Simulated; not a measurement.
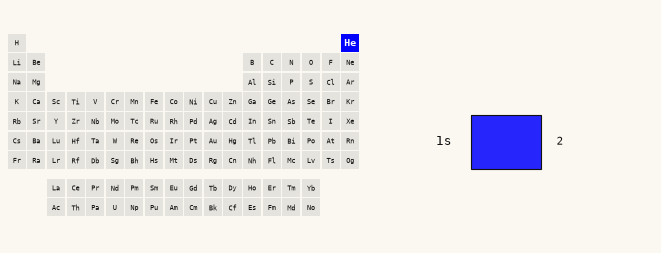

Figure 1. Left, the place of helium in the periodic table; right, the outer shells as the input fills them: a box for each of the 2l + 1 orbitals, shaded by the share of the shell that is filled, with the electron count at the right.

# Atomic calculation, with input and output: He

System: a free He atom in the configuration 1s2.
Method: non-relativistic Kohn-Sham, PBE, spin-polarised, spherical densities, point nucleus (the in-house radial solver).

### Input file
```
Z 2
configuration [He]
relativity non-relativistic
functional pbe,pbe
spin polarised
nucleus point
```

Energies in input and log are in hartree, lengths in bohr.

### Output
```
1s      1   1.0000          -0.57929071
1s      2   1.0000          -0.57929071
Etot -2.8929348668481665
Ekin 2.855947595708537
Encl -6.729457535587146
Eh 2.026737334048666
Exc -1.0461622610182233
err 7.566070351200369e-11
it 14
```

### Slater integrals of the outer shells (hartree)

```
 integral   value
F0(1s,1s)  1.0134
```

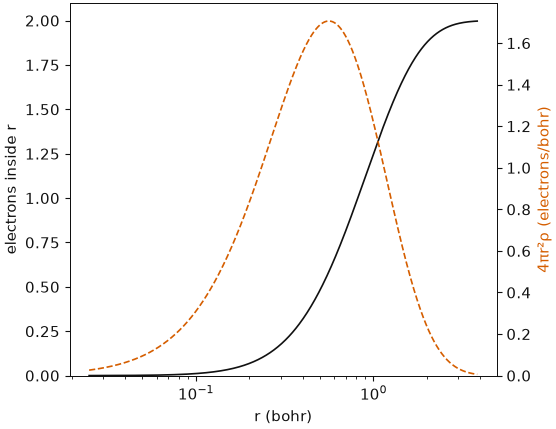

Figure 2. The number of electrons inside radius r (solid) and the radial density 4πr²ρ (dashed). The count levels off at 2 electrons. Half of them lie within 0.815 bohr, 90 % within 1.74 bohr and 99 % within 2.91 bohr. The radial density has a single maximum, so no shell boundary shows.

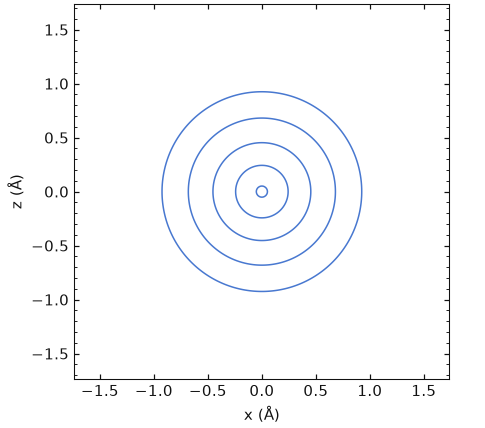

Figure 3. The 1s orbital. In the xz plane through the nucleus, contours of ψ are drawn, solid for positive and dashed for negative values, each about twice the one before. (1 bohr = 0.529 Å.) The radial function comes from the spherical calculation and is multiplied by a real spherical harmonic; the overall sign is chosen so that the largest lobe of P(r) is positive. It has no angular node and no radial node. The maximum of P² lies at 0.560 bohr, ⟨r⟩ = 0.946 bohr, 90 % of the charge lies within 1.74 bohr, and the eigenvalue is −15.8 eV, with 2 electrons in the shell.

### Results in brief

- outcome: converged
- total energy: −2.892935 hartree
- kinetic energy: 2.855948 hartree
- electron–nucleus energy: −6.729458 hartree
- Hartree energy: 2.026737 hartree
- exchange–correlation energy: −1.046162 hartree
- radius at density 0.001 e/bohr³: 2.56 bohr
- SCF iterations: 14
- hardware: 1 CPU thread, shared host

The run behind this took 0.12 s (wall time) on one thread (processor not recorded).
